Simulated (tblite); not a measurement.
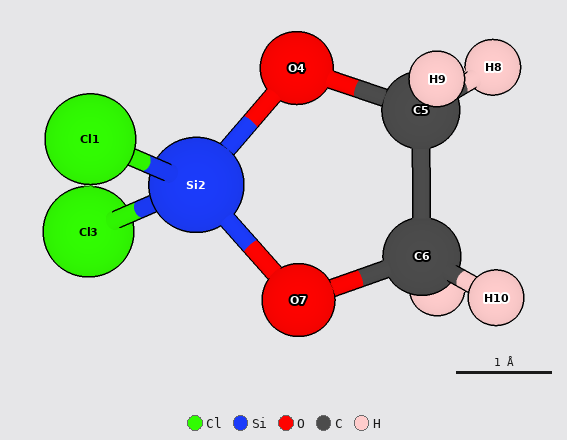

The input geometry (ball-and-stick view, seen at a tilt; atoms are numbered from 1 in the order of the input).

# Geometry relaxation of C$_{2}$H$_{4}$Cl$_{2}$O$_{2}$Si

The run: geometry relaxation of C$_{2}$H$_{4}$Cl$_{2}$O$_{2}$Si. Method and program: GFN2-xTB geometry optimisation, gas phase (tblite 0.8.0).

### Input
```
{"job": {"xc": "GFN2-xTB", "basis": "xTB", "kind": "relax"}, "charge": 0, "multiplicity": 1}
Cl     2.358100     1.644500    -1.097200
Si     1.439200     0.133000    -0.131800
Cl     2.758600    -1.197200     0.671600
O      0.410700     0.716400     1.040300
C     -0.923200     0.525700     0.551300
C     -0.897100    -0.690000    -0.399100
O      0.352200    -0.638200    -1.119700
H     -1.611900     0.381100     1.379500
H     -1.212600     1.434300     0.006500
H     -1.734800    -0.676100    -1.095700
H     -0.933800    -1.630900     0.168200
```

The first line tells a small driver script what to run in tblite; the rest is the geometry in Å.

Hardware: 1 CPU thread, shared host.

Command:
```bash
OMP_NUM_THREADS=1 python <driver script> task.json out
```

### Output
```
step      E/eV     max force
  0    -692.45065    1.404
  1    -692.50522    0.797
  2    -692.54100    0.317
  3    -692.54446    0.197
  4    -692.54810    0.146
  5    -692.55037    0.181
  6    -692.55329    0.166
  7    -692.55455    0.107
  8    -692.55556    0.107
  9    -692.55695    0.128
 10    -692.55937    0.222
 11    -692.56258    0.243
 12    -692.56592    0.161
 13    -692.56891    0.160
 14    -692.57197    0.157
 15    -692.57522    0.196
 16    -692.57783    0.174
 17    -692.57954    0.101
 18    -692.58081    0.105
 19    -692.58209    0.097
 20    -692.58328    0.103
 21    -692.58408    0.068
 22    -692.58457    0.067
 23    -692.58501    0.074
 24    -692.58547    0.064
 25    -692.58582    0.042
 26    -692.58605    0.036
 27    -692.58605    0.036
 28    -692.58614    0.029
 29    -692.58632    0.022
 30    -692.58637    0.022
 31    -692.58646    0.016
 32    -692.58650    0.012
 33    -692.58652    0.011
 34    -692.58654    0.010
 35    -692.58656    0.012
 36    -692.58657    0.009
 37    -692.58658    0.009
 38    -692.58659    0.007
 39    -692.58659    0.005
 40    -692.58660    0.003
```

### Trajectory as extended XYZ (Å, eV, eV/Å), 10 of the 12 frames kept, from step=0 to step=40
```
11
Properties=species:S:1:pos:R:3:forces:R:3 step=0 energy=-692.45065
Cl    2.3581    1.6445   -1.0972   -0.1520  -0.3460   0.1590
Si    1.4392    0.1330   -0.1318    0.2540  -0.1240   0.1830
Cl    2.7586   -1.1972    0.6716   -0.4170   0.4870  -0.2470
O     0.4107    0.7164    1.0403   -0.3020  -0.6350  -1.0770
C    -0.9232    0.5257    0.5513    0.3470  -0.0260  -0.1160
C    -0.8971   -0.6900   -0.3991    0.3670   0.1120  -0.0960
O     0.3522   -0.6382   -1.1197   -0.5110   0.4710   1.2200
H    -1.6119    0.3811    1.3795    0.1130  -0.0770   0.1670
H    -1.2126    1.4343    0.0065    0.0410  -0.1560   0.0110
H    -1.7348   -0.6761   -1.0957    0.1510   0.0870  -0.1490
H    -0.9338   -1.6309    0.1682    0.1080   0.2090  -0.0550
11
Properties=species:S:1:pos:R:3:forces:R:3 step=3 energy=-692.54446
Cl    2.3515    1.6264   -1.0902    0.0240  -0.0820  -0.0220
Si    1.4521    0.1280   -0.1264   -0.0090   0.0210  -0.0330
Cl    2.7408   -1.1742    0.6610    0.0300   0.0570   0.0180
O     0.4023    0.6905    0.9999   -0.0160  -0.0070   0.0860
C    -0.9210    0.5216    0.5469   -0.1080  -0.0180  -0.0040
C    -0.8950   -0.6842   -0.3982   -0.1180   0.0260   0.0520
O     0.3388   -0.6184   -1.0734    0.0290  -0.0210  -0.0620
H    -1.6001    0.3770    1.3863    0.1340  -0.0440   0.1150
H    -1.2116    1.4269    0.0054   -0.0460  -0.0250  -0.0460
H    -1.7233   -0.6704   -1.1047    0.0910   0.0640  -0.1620
H    -0.9290   -1.6207    0.1673   -0.0110   0.0280   0.0570
11
Properties=species:S:1:pos:R:3:forces:R:3 step=7 energy=-692.55455
Cl    2.3582    1.6105   -1.0973    0.0270  -0.0140  -0.0500
Si    1.4459    0.1290   -0.1267    0.0070  -0.0150   0.0210
Cl    2.7458   -1.1593    0.6644    0.0280   0.0280   0.0320
O     0.3959    0.6851    1.0034    0.0120   0.0450  -0.0410
C    -0.9301    0.5204    0.5496    0.0440  -0.0130   0.0260
C    -0.9048   -0.6817   -0.3987    0.0560   0.0010  -0.0510
O     0.3349   -0.6195   -1.0719    0.0080  -0.0190   0.0240
H    -1.5768    0.3683    1.4118   -0.0280   0.0010   0.0020
H    -1.2232    1.4210    0.0000   -0.0550  -0.0110   0.0860
H    -1.7054   -0.6582   -1.1364   -0.0080  -0.0060   0.0080
H    -0.9349   -1.6130    0.1758   -0.0900   0.0030  -0.0570
11
Properties=species:S:1:pos:R:3:forces:R:3 step=14 energy=-692.57197
Cl    2.3953    1.5469   -1.1666    0.0140   0.0530  -0.0600
Si    1.4630    0.1309   -0.1239   -0.1230  -0.0280   0.0390
Cl    2.7896   -1.0966    0.7175   -0.0090  -0.0060   0.0530
O     0.4001    0.7276    0.9725   -0.0550   0.0290  -0.0200
C    -0.9358    0.5093    0.5689    0.0750   0.0570   0.0160
C    -0.9121   -0.6706   -0.4170    0.0890  -0.0400  -0.0620
O     0.3564   -0.6544   -1.0409   -0.1170  -0.0850   0.0620
H    -1.5395    0.3220    1.4569    0.0300  -0.1310  -0.0100
H    -1.3060    1.4127    0.0792    0.0320   0.0670  -0.0590
H    -1.6727   -0.6122   -1.1958   -0.0150   0.1430   0.0410
H    -1.0328   -1.6130    0.1234    0.0780  -0.0580  -0.0010
11
Properties=species:S:1:pos:R:3:forces:R:3 step=18 energy=-692.58081
Cl    2.4094    1.5159   -1.2095   -0.0760  -0.0450   0.0220
Si    1.4626    0.1303   -0.1223    0.0260   0.0110  -0.0200
Cl    2.8045   -1.0617    0.7554   -0.0740   0.0320   0.0190
O     0.3975    0.7578    0.9520    0.0360   0.0250   0.0070
C    -0.9367    0.5094    0.5755    0.0010  -0.0560  -0.0050
C    -0.9151   -0.6680   -0.4238   -0.0090   0.0280   0.0100
O     0.3611   -0.6888   -1.0144    0.0790  -0.0080  -0.0570
H    -1.5118    0.2699    1.4711    0.0130   0.0090  -0.0050
H    -1.3396    1.4179    0.1123    0.0270  -0.1010   0.0060
H    -1.6591   -0.5569   -1.2136   -0.0030   0.0310   0.0230
H    -1.0674   -1.6231    0.0912   -0.0200   0.0750   0.0010
11
Properties=species:S:1:pos:R:3:forces:R:3 step=21 energy=-692.58408
Cl    2.4088    1.4902   -1.2349   -0.0400   0.0190  -0.0180
Si    1.4629    0.1301   -0.1221    0.0420   0.0190  -0.0390
Cl    2.8042   -1.0342    0.7823   -0.0120  -0.0330   0.0580
O     0.3997    0.7781    0.9395    0.0200  -0.0320   0.0020
C    -0.9329    0.5010    0.5823   -0.0090   0.0060  -0.0030
C    -0.9125   -0.6627   -0.4326   -0.0380   0.0060   0.0370
O     0.3711   -0.7092   -1.0057   -0.0110   0.0360   0.0010
H    -1.4917    0.2422    1.4839    0.0370   0.0100  -0.0190
H    -1.3596    1.4033    0.1344   -0.0130  -0.0180  -0.0030
H    -1.6485   -0.5210   -1.2260    0.0370  -0.0060   0.0020
H    -1.0961   -1.6151    0.0729   -0.0150  -0.0070  -0.0190
11
Properties=species:S:1:pos:R:3:forces:R:3 step=25 energy=-692.58582
Cl    2.4060    1.4683   -1.2699   -0.0130   0.0270  -0.0210
Si    1.4699    0.1307   -0.1260   -0.0170  -0.0240   0.0250
Cl    2.8052   -1.0103    0.8219   -0.0310  -0.0030   0.0100
O     0.4039    0.7927    0.9245   -0.0010   0.0050  -0.0020
C    -0.9298    0.4955    0.5895    0.0180   0.0030   0.0040
C    -0.9150   -0.6571   -0.4369    0.0320  -0.0090  -0.0250
O     0.3761   -0.7236   -0.9920    0.0030  -0.0120  -0.0070
H    -1.4628    0.2148    1.4981    0.0030   0.0100   0.0370
H    -1.3874    1.3904    0.1602    0.0110   0.0310   0.0050
H    -1.6287   -0.4864   -1.2434   -0.0110  -0.0100  -0.0180
H    -1.1319   -1.6123    0.0481    0.0060  -0.0200  -0.0080
11
Properties=species:S:1:pos:R:3:forces:R:3 step=32 energy=-692.58650
Cl    2.3984    1.4708   -1.2739   -0.0080   0.0070  -0.0050
Si    1.4693    0.1300   -0.1259    0.0050  -0.0050  -0.0020
Cl    2.7976   -1.0118    0.8286   -0.0080  -0.0040   0.0080
O     0.4047    0.7940    0.9235    0.0100  -0.0040   0.0020
C    -0.9287    0.4953    0.5901    0.0070   0.0010  -0.0030
C    -0.9135   -0.6577   -0.4394   -0.0020   0.0050   0.0110
O     0.3779   -0.7262   -0.9926   -0.0030   0.0100  -0.0020
H    -1.4581    0.2167    1.5027    0.0020  -0.0030  -0.0080
H    -1.3841    1.3935    0.1641   -0.0060  -0.0030  -0.0040
H    -1.6275   -0.4874   -1.2466    0.0080   0.0000   0.0000
H    -1.1305   -1.6145    0.0434   -0.0040  -0.0030   0.0030
11
Properties=species:S:1:pos:R:3:forces:R:3 step=36 energy=-692.58657
Cl    2.3954    1.4725   -1.2751   -0.0030   0.0000  -0.0010
Si    1.4700    0.1295   -0.1264   -0.0010   0.0040   0.0000
Cl    2.7949   -1.0134    0.8310   -0.0010  -0.0030   0.0030
O     0.4061    0.7934    0.9237   -0.0030   0.0010   0.0000
C    -0.9276    0.4957    0.5900   -0.0010  -0.0020   0.0010
C    -0.9133   -0.6575   -0.4387    0.0060  -0.0020  -0.0070
O     0.3776   -0.7252   -0.9931    0.0050  -0.0030  -0.0050
H    -1.4570    0.2168    1.5021   -0.0010  -0.0020   0.0030
H    -1.3841    1.3936    0.1642    0.0040  -0.0030  -0.0030
H    -1.6262   -0.4880   -1.2470   -0.0040   0.0050   0.0040
H    -1.1303   -1.6149    0.0433    0.0010   0.0070   0.0050
11
Properties=species:S:1:pos:R:3:forces:R:3 step=40 energy=-692.58660
Cl    2.3939    1.4732   -1.2757    0.0000   0.0000   0.0000
Si    1.4702    0.1296   -0.1265    0.0000  -0.0010   0.0010
Cl    2.7937   -1.0143    0.8321   -0.0020   0.0010  -0.0010
O     0.4062    0.7933    0.9237    0.0000   0.0000   0.0000
C    -0.9273    0.4954    0.5900    0.0010   0.0000  -0.0010
C    -0.9127   -0.6575   -0.4391   -0.0010   0.0020   0.0020
O     0.3781   -0.7251   -0.9938   -0.0010   0.0000   0.0020
H    -1.4568    0.2164    1.5022    0.0000  -0.0010  -0.0030
H    -1.3835    1.3932    0.1637    0.0010  -0.0010   0.0000
H    -1.6263   -0.4874   -1.2465   -0.0010   0.0010   0.0010
H    -1.1300   -1.6141    0.0440    0.0030  -0.0010  -0.0010
```

### Results in brief

- outcome: converged
- total energy: −692.5866 eV
- wall time: 0.52 s
- peak memory: 0.18 GiB

Hardware used: one thread of Intel Xeon Platinum 8259CL. The machine was shared with other jobs.
